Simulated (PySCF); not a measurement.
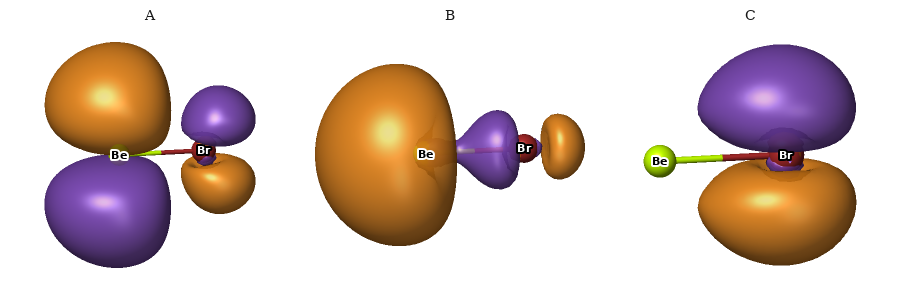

BeBr (doublet). Three frontier α-spin orbitals, each drawn at the value that holds 80 % of its norm (orange and purple are the two phases), in no order; of a degenerate pair one member is drawn.

All numbers below come from PBE0/def2-SVP, non-relativistic Hamiltonian with scalar-relativistic core potentials where named, at a bond length of 1.990 Å in PySCF 2.14.0.

**Label each orbital by symmetry, say whether it is occupied, and order them by energy.**

Orbital C: π, occupied in this spin, −8.87 eV; mainly on Br (90 %).
Orbital B: σ, occupied in this spin, −6.30 eV; mainly on Be (95 %).
Orbital A: π, empty in this spin, −1.36 eV; mainly on Be (90 %).
